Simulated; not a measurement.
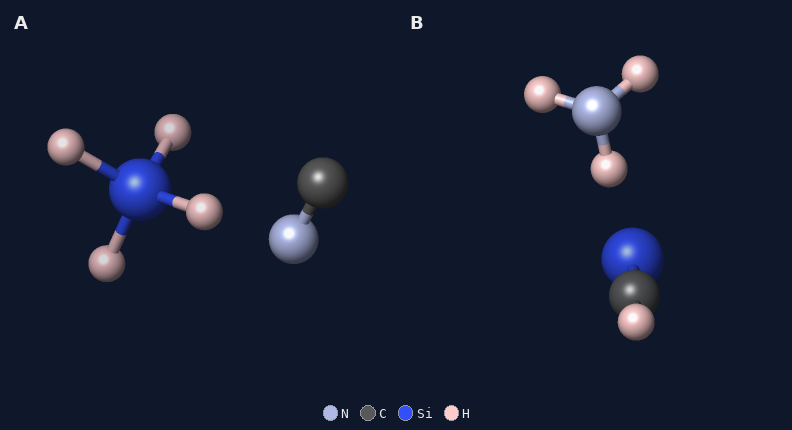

2 stationary structures of one formula. Charge −1, singlet. Geometries: PBE-D4/def2-SVPD. Electronic energies: PBE-D4/def2-SVPD, without zero-point energy. No frequency run is at hand to confirm each as a minimum. Each is one conformer, not always the lowest.

Question: Which structure is the most stable?

Answer: A is lowest (Cs); B lies 0.667 eV above it.

Timing: of two timed runs behind this (inputs of 7 atoms), the shorter took 42 s of wall time and the longer 44 s, on 2 threads of Arm Neoverse V1. The hosts were shared with other jobs. The program was a development build.
